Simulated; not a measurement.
Run report: SiNH5O, molecular dynamics (part 1 of 5)

SiNH5O, computed with RKS PBE/def2-SVP.

It belongs to a series of runs on one base structure; here: dynamics from the highest image of the converged band.

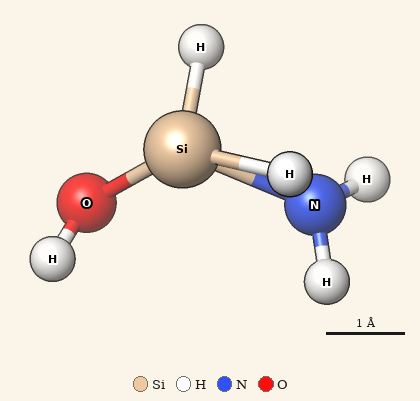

**Figure 1.** The starting structure (ball-and-stick view, seen on its broad side).

## Input
```yaml
crystal:
  periodic: [false, false, false]
  atoms:
    - { symbol: Si, position_ang: [-0.193071, -0.064945, 0.424187] }
    - { symbol: H, position_ang: [0.965496, 0.253704, 1.566852] }
    - { symbol: "N", position_ang: [1.720699, 0.037521, 0.436633] }
    - { symbol: H, position_ang: [2.226318, -0.793668, 0.76718] }
    - { symbol: H, position_ang: [2.339244, 0.625911, -0.149845] }
    - { symbol: H, position_ang: [-0.382098, 1.234078, -0.327361] }
    - { symbol: O, position_ang: [-0.767835, -1.23109, -0.674945] }
    - { symbol: H, position_ang: [-0.956455, -2.077508, -0.232201] }
basis:
  gaussian: { orbitals: def2-SVP }
hamiltonian:
  xc: pbe
md:
  timestep: 0.5
  n_steps: 200
  ensemble: nve
  temperature: 300.0
  initial_velocities: maxwell_boltzmann
  seed: 10868
```

Machine: 1 thread of Arm Neoverse V1, 24 GiB of memory available, shared host.

Launched with:
```bash
dft run input.yaml --threads 1 --pin off --max-ram 2048MiB --backend cpu --events-out ev --progress --plain --runs-dir out
```

## Log
```
Engine: dft, aarch64-unknown-linux-gnu
Functional definition: PBE
  parameter kappa = 0.804
  parameter beta = 0.06672455060314922
  exchange = pbe_x(kappa = kappa, mu = beta*pi^2/3)
  correlation = pbe_c(beta = beta)
801 factors; their error is unknown
mean field evaluation 1: about -11470.5871 eV, gradient 7.5e1 eV
mean field evaluation 2: about -11424.3528 eV, gradient 1.5e2 eV
mean field evaluation 4: about -11481.3721 eV, gradient 8.6e0 eV
mean field evaluation 8: about -11481.5695 eV, gradient 2.4e-1 eV
mean field evaluation 16: about -11481.5193 eV, gradient 1.0e-4 eV
mean field -11481.51929807 eV, -421.9380517507 hartree, gradient 2.8e-5 eV, S^2 0.000000; 0 other end points of the search recorded, 0 dependent functions left out
the calculation of the forces begins
reference -11481.51933044 eV, -421.9380529405 hartree; 17, 17 occupied and 54, 54 virtual orbitals, 801 factors
md step     0: t =     0.00 fs  T =   300.0 K  F+E_penalty+E_count = -11481.51929807 eV  E_kin = 0.232668 eV  conserved = -11481.28663007 eV  (26 SCF iters)
these checks for a lower state are left out or cut short: starts, cluster_reference, orbital_swaps, neighbouring_geometries, increment
801 factors; their error is unknown
mean field -11481.50882054 eV, -421.9376667086 hartree, gradient 1.7e-5 eV, S^2 0.000000; 0 other end points of the search recorded, 0 dependent functions left out
the calculation of the forces begins
reference -11481.50885272 eV, -421.9376678914 hartree; 17, 17 occupied and 54, 54 virtual orbitals, 801 factors
md step     1: t =     0.50 fs  T =   286.8 K  F+E_penalty+E_count = -11481.50882054 eV  E_kin = 0.222448 eV  conserved = -11481.28637251 eV  (28 SCF iters)
[... from here on the SCF iterations and repeated set-up lines of each step are left out, up to the last step ...]
md step     2: t =     1.00 fs  T =   252.5 K  F+E_penalty+E_count = -11481.48152133 eV  E_kin = 0.195832 eV  conserved = -11481.28568921 eV  (29 SCF iters)
md step     3: t =     1.50 fs  T =   210.4 K  F+E_penalty+E_count = -11481.44806449 eV  E_kin = 0.163202 eV  conserved = -11481.28486291 eV  (30 SCF iters)
md step     4: t =     2.00 fs  T =   176.7 K  F+E_penalty+E_count = -11481.42130049 eV  E_kin = 0.137048 eV  conserved = -11481.28425237 eV  (29 SCF iters)
md step     5: t =     2.50 fs  T =   163.3 K  F+E_penalty+E_count = -11481.41077433 eV  E_kin = 0.126688 eV  conserved = -11481.28408678 eV  (30 SCF iters)
md step     6: t =     3.00 fs  T =   173.9 K  F+E_penalty+E_count = -11481.41921922 eV  E_kin = 0.134887 eV  conserved = -11481.28433229 eV  (30 SCF iters)
md step     7: t =     3.50 fs  T =   204.0 K  F+E_penalty+E_count = -11481.44296559 eV  E_kin = 0.158198 eV  conserved = -11481.28476800 eV  (30 SCF iters)
md step     8: t =     4.00 fs  T =   245.0 K  F+E_penalty+E_count = -11481.47522219 eV  E_kin = 0.190050 eV  conserved = -11481.28517175 eV  (30 SCF iters)
md step     9: t =     4.50 fs  T =   289.0 K  F+E_penalty+E_count = -11481.50956149 eV  E_kin = 0.224141 eV  conserved = -11481.28542088 eV  (30 SCF iters)
md step    10: t =     5.00 fs  T =   330.8 K  F+E_penalty+E_count = -11481.54202177 eV  E_kin = 0.256554 eV  conserved = -11481.28546819 eV  (30 SCF iters)
md step    11: t =     5.50 fs  T =   369.7 K  F+E_penalty+E_count = -11481.57199616 eV  E_kin = 0.286699 eV  conserved = -11481.28529698 eV  (30 SCF iters)
md step    12: t =     6.00 fs  T =   409.4 K  F+E_penalty+E_count = -11481.60247986 eV  E_kin = 0.317542 eV  conserved = -11481.28493819 eV  (29 SCF iters)
md step    13: t =     6.50 fs  T =   457.6 K  F+E_penalty+E_count = -11481.63944529 eV  E_kin = 0.354911 eV  conserved = -11481.28453463 eV  (29 SCF iters)
md step    14: t =     7.00 fs  T =   522.4 K  F+E_penalty+E_count = -11481.68951970 eV  E_kin = 0.405162 eV  conserved = -11481.28435817 eV  (29 SCF iters)
md step    15: t =     7.50 fs  T =   607.6 K  F+E_penalty+E_count = -11481.75589305 eV  E_kin = 0.471206 eV  conserved = -11481.28468730 eV  (29 SCF iters)
md step    16: t =     8.00 fs  T =   707.5 K  F+E_penalty+E_count = -11481.83432737 eV  E_kin = 0.548741 eV  conserved = -11481.28558679 eV  (28 SCF iters)
md step    17: t =     8.50 fs  T =   806.8 K  F+E_penalty+E_count = -11481.91246886 eV  E_kin = 0.625726 eV  conserved = -11481.28674330 eV  (27 SCF iters)
md step    18: t =     9.00 fs  T =   886.0 K  F+E_penalty+E_count = -11481.97468402 eV  E_kin = 0.687166 eV  conserved = -11481.28751804 eV  (28 SCF iters)
md step    19: t =     9.50 fs  T =   933.6 K  F+E_penalty+E_count = -11482.01137605 eV  E_kin = 0.724088 eV  conserved = -11481.28728808 eV  (28 SCF iters)
md step    20: t =    10.00 fs  T =   956.1 K  F+E_penalty+E_count = -11482.02753444 eV  E_kin = 0.741515 eV  conserved = -11481.28601931 eV  (28 SCF iters)
md step    21: t =    10.50 fs  T =   977.1 K  F+E_penalty+E_count = -11482.04245195 eV  E_kin = 0.757831 eV  conserved = -11481.28462138 eV  (28 SCF iters)
md step    22: t =    11.00 fs  T =  1021.3 K  F+E_penalty+E_count = -11482.07644785 eV  E_kin = 0.792089 eV  conserved = -11481.28435904 eV  (28 SCF iters)
md step    23: t =    11.50 fs  T =  1093.2 K  F+E_penalty+E_count = -11482.13340837 eV  E_kin = 0.847835 eV  conserved = -11481.28557353 eV  (27 SCF iters)
md step    24: t =    12.00 fs  T =  1172.0 K  F+E_penalty+E_count = -11482.19623911 eV  E_kin = 0.908922 eV  conserved = -11481.28731693 eV  (28 SCF iters)
md step    25: t =    12.50 fs  T =  1226.9 K  F+E_penalty+E_count = -11482.23993752 eV  E_kin = 0.951533 eV  conserved = -11481.28840494 eV  (29 SCF iters)
md step    26: t =    13.00 fs  T =  1237.8 K  F+E_penalty+E_count = -11482.24840577 eV  E_kin = 0.959999 eV  conserved = -11481.28840721 eV  (28 SCF iters)
md step    27: t =    13.50 fs  T =  1203.8 K  F+E_penalty+E_count = -11482.22124701 eV  E_kin = 0.933625 eV  conserved = -11481.28762219 eV  (27 SCF iters)
md step    28: t =    14.00 fs  T =  1139.2 K  F+E_penalty+E_count = -11482.17006173 eV  E_kin = 0.883505 eV  conserved = -11481.28655707 eV  (28 SCF iters)
md step    29: t =    14.50 fs  T =  1064.5 K  F+E_penalty+E_count = -11482.11118091 eV  E_kin = 0.825606 eV  conserved = -11481.28557488 eV  (27 SCF iters)
md step    30: t =    15.00 fs  T =   999.6 K  F+E_penalty+E_count = -11482.06010489 eV  E_kin = 0.775280 eV  conserved = -11481.28482528 eV  (28 SCF iters)
md step    31: t =    15.50 fs  T =   960.1 K  F+E_penalty+E_count = -11482.02893196 eV  E_kin = 0.744599 eV  conserved = -11481.28433264 eV  (28 SCF iters)
md step    32: t =    16.00 fs  T =   956.2 K  F+E_penalty+E_count = -11482.02566763 eV  E_kin = 0.741557 eV  conserved = -11481.28411032 eV  (28 SCF iters)
md step    33: t =    16.50 fs  T =   992.3 K  F+E_penalty+E_count = -11482.05380181 eV  E_kin = 0.769576 eV  conserved = -11481.28422537 eV  (28 SCF iters)
md step    34: t =    17.00 fs  T =  1065.7 K  F+E_penalty+E_count = -11482.11125658 eV  E_kin = 0.826485 eV  conserved = -11481.28477118 eV  (28 SCF iters)
md step    35: t =    17.50 fs  T =  1164.8 K  F+E_penalty+E_count = -11482.18914180 eV  E_kin = 0.903376 eV  conserved = -11481.28576585 eV  (28 SCF iters)
md step    36: t =    18.00 fs  T =  1269.7 K  F+E_penalty+E_count = -11482.27179230 eV  E_kin = 0.984730 eV  conserved = -11481.28706193 eV  (28 SCF iters)
md step    37: t =    18.50 fs  T =  1355.2 K  F+E_penalty+E_count = -11482.33937526 eV  E_kin = 1.051042 eV  conserved = -11481.28833374 eV  (26 SCF iters)
md step    38: t =    19.00 fs  T =  1397.8 K  F+E_penalty+E_count = -11482.37320200 eV  E_kin = 1.084077 eV  conserved = -11481.28912453 eV  (27 SCF iters)
md step    39: t =    19.50 fs  T =  1384.8 K  F+E_penalty+E_count = -11482.36294574 eV  E_kin = 1.074024 eV  conserved = -11481.28892153 eV  (27 SCF iters)
md step    40: t =    20.00 fs  T =  1324.0 K  F+E_penalty+E_count = -11482.31422461 eV  E_kin = 1.026807 eV  conserved = -11481.28741756 eV  (28 SCF iters)
md step    41: t =    20.50 fs  T =  1246.9 K  F+E_penalty+E_count = -11482.25212626 eV  E_kin = 0.967014 eV  conserved = -11481.28511182 eV  (27 SCF iters)
md step    42: t =    21.00 fs  T =  1197.6 K  F+E_penalty+E_count = -11482.21236954 eV  E_kin = 0.928808 eV  conserved = -11481.28356170 eV  (27 SCF iters)
md step    43: t =    21.50 fs  T =  1204.4 K  F+E_penalty+E_count = -11482.21823797 eV  E_kin = 0.934119 eV  conserved = -11481.28411863 eV  (28 SCF iters)
md step    44: t =    22.00 fs  T =  1257.6 K  F+E_penalty+E_count = -11482.26164501 eV  E_kin = 0.975377 eV  conserved = -11481.28626761 eV  (28 SCF iters)
md step    45: t =    22.50 fs  T =  1317.9 K  F+E_penalty+E_count = -11482.31030998 eV  E_kin = 1.022101 eV  conserved = -11481.28820884 eV  (27 SCF iters)
md step    46: t =    23.00 fs  T =  1346.8 K  F+E_penalty+E_count = -11482.33336211 eV  E_kin = 1.044545 eV  conserved = -11481.28881717 eV  (28 SCF iters)
md step    47: t =    23.50 fs  T =  1328.8 K  F+E_penalty+E_count = -11482.31877119 eV  E_kin = 1.030528 eV  conserved = -11481.28824332 eV  (28 SCF iters)
md step    48: t =    24.00 fs  T =  1270.7 K  F+E_penalty+E_count = -11482.27270823 eV  E_kin = 0.985540 eV  conserved = -11481.28716836 eV  (28 SCF iters)
md step    49: t =    24.50 fs  T =  1191.4 K  F+E_penalty+E_count = -11482.21012380 eV  E_kin = 0.924005 eV  conserved = -11481.28611842 eV  (28 SCF iters)
md step    50: t =    25.00 fs  T =  1110.6 K  F+E_penalty+E_count = -11482.14662764 eV  E_kin = 0.861316 eV  conserved = -11481.28531162 eV  (28 SCF iters)
md step    51: t =    25.50 fs  T =  1044.3 K  F+E_penalty+E_count = -11482.09465808 eV  E_kin = 0.809881 eV  conserved = -11481.28477717 eV  (27 SCF iters)
md step    52: t =    26.00 fs  T =  1003.3 K  F+E_penalty+E_count = -11482.06258738 eV  E_kin = 0.778089 eV  conserved = -11481.28449800 eV  (28 SCF iters)
md step    53: t =    26.50 fs  T =   993.2 K  F+E_penalty+E_count = -11482.05473986 eV  E_kin = 0.770258 eV  conserved = -11481.28448209 eV  (28 SCF iters)
md step    54: t =    27.00 fs  T =  1014.1 K  F+E_penalty+E_count = -11482.07122680 eV  E_kin = 0.786462 eV  conserved = -11481.28476495 eV  (28 SCF iters)
md step    55: t =    27.50 fs  T =  1060.0 K  F+E_penalty+E_count = -11482.10749418 eV  E_kin = 0.822107 eV  conserved = -11481.28538743 eV  (28 SCF iters)
md step    56: t =    28.00 fs  T =  1118.6 K  F+E_penalty+E_count = -11482.15388718 eV  E_kin = 0.867521 eV  conserved = -11481.28636648 eV  (28 SCF iters)
md step    57: t =    28.50 fs  T =  1171.0 K  F+E_penalty+E_count = -11482.19577870 eV  E_kin = 0.908193 eV  conserved = -11481.28758530 eV  (28 SCF iters)
md step    58: t =    29.00 fs  T =  1195.8 K  F+E_penalty+E_count = -11482.21599629 eV  E_kin = 0.927434 eV  conserved = -11481.28856270 eV  (28 SCF iters)
md step    59: t =    29.50 fs  T =  1178.7 K  F+E_penalty+E_count = -11482.20258604 eV  E_kin = 0.914179 eV  conserved = -11481.28840673 eV  (28 SCF iters)
md step    60: t =    30.00 fs  T =  1128.2 K  F+E_penalty+E_count = -11482.16150950 eV  E_kin = 0.874949 eV  conserved = -11481.28656006 eV  (29 SCF iters)
md step    61: t =    30.50 fs  T =  1081.4 K  F+E_penalty+E_count = -11482.12280495 eV  E_kin = 0.838727 eV  conserved = -11481.28407774 eV  (28 SCF iters)
md step    62: t =    31.00 fs  T =  1083.5 K  F+E_penalty+E_count = -11482.12360324 eV  E_kin = 0.840286 eV  conserved = -11481.28331744 eV  (30 SCF iters)
md step    63: t =    31.50 fs  T =  1147.0 K  F+E_penalty+E_count = -11482.17477455 eV  E_kin = 0.889578 eV  conserved = -11481.28519691 eV  (28 SCF iters)
md step    64: t =    32.00 fs  T =  1238.4 K  F+E_penalty+E_count = -11482.24839063 eV  E_kin = 0.960450 eV  conserved = -11481.28794039 eV  (28 SCF iters)
md step    65: t =    32.50 fs  T =  1305.9 K  F+E_penalty+E_count = -11482.30227263 eV  E_kin = 1.012834 eV  conserved = -11481.28943817 eV  (29 SCF iters)
md step    66: t =    33.00 fs  T =  1317.2 K  F+E_penalty+E_count = -11482.31078665 eV  E_kin = 1.021535 eV  conserved = -11481.28925125 eV  (28 SCF iters)
md step    67: t =    33.50 fs  T =  1270.3 K  F+E_penalty+E_count = -11482.27332033 eV  E_kin = 0.985205 eV  conserved = -11481.28811486 eV  (28 SCF iters)
md step    68: t =    34.00 fs  T =  1183.8 K  F+E_penalty+E_count = -11482.20490103 eV  E_kin = 0.918092 eV  conserved = -11481.28680855 eV  (28 SCF iters)
md step    69: t =    34.50 fs  T =  1081.7 K  F+E_penalty+E_count = -11482.12463470 eV  E_kin = 0.838909 eV  conserved = -11481.28572538 eV  (28 SCF iters)
md step    70: t =    35.00 fs  T =   985.4 K  F+E_penalty+E_count = -11482.04917467 eV  E_kin = 0.764208 eV  conserved = -11481.28496704 eV  (30 SCF iters)
md step    71: t =    35.50 fs  T =   910.4 K  F+E_penalty+E_count = -11481.99057480 eV  E_kin = 0.706047 eV  conserved = -11481.28452734 eV  (29 SCF iters)
md step    72: t =    36.00 fs  T =   866.0 K  F+E_penalty+E_count = -11481.95601973 eV  E_kin = 0.671632 eV  conserved = -11481.28438812 eV  (30 SCF iters)
md step    73: t =    36.50 fs  T =   855.4 K  F+E_penalty+E_count = -11481.94793296 eV  E_kin = 0.663382 eV  conserved = -11481.28455077 eV  (30 SCF iters)
md step    74: t =    37.00 fs  T =   875.3 K  F+E_penalty+E_count = -11481.96388785 eV  E_kin = 0.678821 eV  conserved = -11481.28506700 eV  (29 SCF iters)
md step    75: t =    37.50 fs  T =   915.3 K  F+E_penalty+E_count = -11481.99589730 eV  E_kin = 0.709862 eV  conserved = -11481.28603577 eV  (29 SCF iters)
md step    76: t =    38.00 fs  T =   956.7 K  F+E_penalty+E_count = -11482.02938570 eV  E_kin = 0.741965 eV  conserved = -11481.28742050 eV  (27 SCF iters)
md step    77: t =    38.50 fs  T =   974.7 K  F+E_penalty+E_count = -11482.04463814 eV  E_kin = 0.755928 eV  conserved = -11481.28871005 eV  (29 SCF iters)
md step    78: t =    39.00 fs  T =   949.6 K  F+E_penalty+E_count = -11482.02531332 eV  E_kin = 0.736494 eV  conserved = -11481.28881972 eV  (30 SCF iters)
md step    79: t =    39.50 fs  T =   886.4 K  F+E_penalty+E_count = -11481.97432037 eV  E_kin = 0.687454 eV  conserved = -11481.28686652 eV  (29 SCF iters)
md step    80: t =    40.00 fs  T =   826.4 K  F+E_penalty+E_count = -11481.92468439 eV  E_kin = 0.640953 eV  conserved = -11481.28373139 eV  (29 SCF iters)
md step    81: t =    40.50 fs  T =   827.7 K  F+E_penalty+E_count = -11481.92419438 eV  E_kin = 0.641957 eV  conserved = -11481.28223753 eV  (29 SCF iters)
md step    82: t =    41.00 fs  T =   916.2 K  F+E_penalty+E_count = -11481.99465868 eV  E_kin = 0.710572 eV  conserved = -11481.28408635 eV  (30 SCF iters)
md step    83: t =    41.50 fs  T =  1058.5 K  F+E_penalty+E_count = -11482.10841698 eV  E_kin = 0.820893 eV  conserved = -11481.28752437 eV  (29 SCF iters)
md step    84: t =    42.00 fs  T =  1189.8 K  F+E_penalty+E_count = -11482.21254297 eV  E_kin = 0.922787 eV  conserved = -11481.28975561 eV  (30 SCF iters)
md step    85: t =    42.50 fs  T =  1262.9 K  F+E_penalty+E_count = -11482.26933432 eV  E_kin = 0.979442 eV  conserved = -11481.28989185 eV  (29 SCF iters)
md step    86: t =    43.00 fs  T =  1267.7 K  F+E_penalty+E_count = -11482.27187781 eV  E_kin = 0.983165 eV  conserved = -11481.28871313 eV  (29 SCF iters)
md step    87: t =    43.50 fs  T =  1221.6 K  F+E_penalty+E_count = -11482.23465514 eV  E_kin = 0.947425 eV  conserved = -11481.28722977 eV  (29 SCF iters)
md step    88: t =    44.00 fs  T =  1151.1 K  F+E_penalty+E_count = -11482.17873000 eV  E_kin = 0.892714 eV  conserved = -11481.28601606 eV  (30 SCF iters)
md step    89: t =    44.50 fs  T =  1079.5 K  F+E_penalty+E_count = -11482.12241113 eV  E_kin = 0.837182 eV  conserved = -11481.28522916 eV  (30 SCF iters)
md step    90: t =    45.00 fs  T =  1022.9 K  F+E_penalty+E_count = -11482.07813987 eV  E_kin = 0.793341 eV  conserved = -11481.28479845 eV  (28 SCF iters)
md step    91: t =    45.50 fs  T =   990.8 K  F+E_penalty+E_count = -11482.05302386 eV  E_kin = 0.768414 eV  conserved = -11481.28460940 eV  (29 SCF iters)
md step    92: t =    46.00 fs  T =   987.1 K  F+E_penalty+E_count = -11482.05020302 eV  E_kin = 0.765541 eV  conserved = -11481.28466198 eV  (29 SCF iters)
md step    93: t =    46.50 fs  T =  1010.3 K  F+E_penalty+E_count = -11482.06868880 eV  E_kin = 0.783563 eV  conserved = -11481.28512629 eV  (30 SCF iters)
md step    94: t =    47.00 fs  T =  1050.6 K  F+E_penalty+E_count = -11482.10099308 eV  E_kin = 0.814801 eV  conserved = -11481.28619176 eV  (29 SCF iters)
md step    95: t =    47.50 fs  T =  1087.1 K  F+E_penalty+E_count = -11482.13087333 eV  E_kin = 0.843114 eV  conserved = -11481.28775936 eV  (26 SCF iters)
md step    96: t =    48.00 fs  T =  1091.4 K  F+E_penalty+E_count = -11482.13565998 eV  E_kin = 0.846466 eV  conserved = -11481.28919348 eV  (29 SCF iters)
md step    97: t =    48.50 fs  T =  1040.8 K  F+E_penalty+E_count = -11482.09655141 eV  E_kin = 0.807179 eV  conserved = -11481.28937249 eV  (28 SCF iters)
md step    98: t =    49.00 fs  T =   938.5 K  F+E_penalty+E_count = -11482.01526431 eV  E_kin = 0.727882 eV  conserved = -11481.28738186 eV  (30 SCF iters)
md step    99: t =    49.50 fs  T =   827.6 K  F+E_penalty+E_count = -11481.92575347 eV  E_kin = 0.641848 eV  conserved = -11481.28390572 eV  (30 SCF iters)
md step   100: t =    50.00 fs  T =   773.5 K  F+E_penalty+E_count = -11481.88158404 eV  E_kin = 0.599900 eV  conserved = -11481.28168386 eV  (30 SCF iters)
md step   101: t =    50.50 fs  T =   816.1 K  F+E_penalty+E_count = -11481.91578214 eV  E_kin = 0.632905 eV  conserved = -11481.28287762 eV  (29 SCF iters)
md step   102: t =    51.00 fs  T =   934.1 K  F+E_penalty+E_count = -11482.01073433 eV  E_kin = 0.724462 eV  conserved = -11481.28627267 eV  (28 SCF iters)
md step   103: t =    51.50 fs  T =  1064.8 K  F+E_penalty+E_count = -11482.11479468 eV  E_kin = 0.825786 eV  conserved = -11481.28900819 eV  (29 SCF iters)
md step   104: t =    52.00 fs  T =  1152.0 K  F+E_penalty+E_count = -11482.18319185 eV  E_kin = 0.893410 eV  conserved = -11481.28978217 eV  (29 SCF iters)
md step   105: t =    52.50 fs  T =  1173.6 K  F+E_penalty+E_count = -11482.19932074 eV  E_kin = 0.910221 eV  conserved = -11481.28909942 eV  (30 SCF iters)
md step   106: t =    53.00 fs  T =  1137.1 K  F+E_penalty+E_count = -11482.16974371 eV  E_kin = 0.881860 eV  conserved = -11481.28788342 eV  (29 SCF iters)
md step   107: t =    53.50 fs  T =  1063.0 K  F+E_penalty+E_count = -11482.11110885 eV  E_kin = 0.824422 eV  conserved = -11481.28668704 eV  (29 SCF iters)
md step   108: t =    54.00 fs  T =   974.3 K  F+E_penalty+E_count = -11482.04131188 eV  E_kin = 0.755635 eV  conserved = -11481.28567696 eV  (29 SCF iters)
md step   109: t =    54.50 fs  T =   891.4 K  F+E_penalty+E_count = -11481.97619155 eV  E_kin = 0.691327 eV  conserved = -11481.28486416 eV  (29 SCF iters)
md step   110: t =    55.00 fs  T =   830.9 K  F+E_penalty+E_count = -11481.92870118 eV  E_kin = 0.644398 eV  conserved = -11481.28430351 eV  (29 SCF iters)
md step   111: t =    55.50 fs  T =   804.0 K  F+E_penalty+E_count = -11481.90767693 eV  E_kin = 0.623524 eV  conserved = -11481.28415262 eV  (29 SCF iters)
md step   112: t =    56.00 fs  T =   813.3 K  F+E_penalty+E_count = -11481.91535211 eV  E_kin = 0.630785 eV  conserved = -11481.28456761 eV  (29 SCF iters)
md step   113: t =    56.50 fs  T =   850.5 K  F+E_penalty+E_count = -11481.94513847 eV  E_kin = 0.659598 eV  conserved = -11481.28554017 eV  (27 SCF iters)
md step   114: t =    57.00 fs  T =   896.3 K  F+E_penalty+E_count = -11481.98198144 eV  E_kin = 0.695130 eV  conserved = -11481.28685125 eV  (29 SCF iters)
```

Run time: the PBE/def2-SVP dynamics run behind this (8 atoms in its input) took 5.2 min on one thread of Arm Neoverse V1. The machine was shared, so the time is rough. The program was a development build.
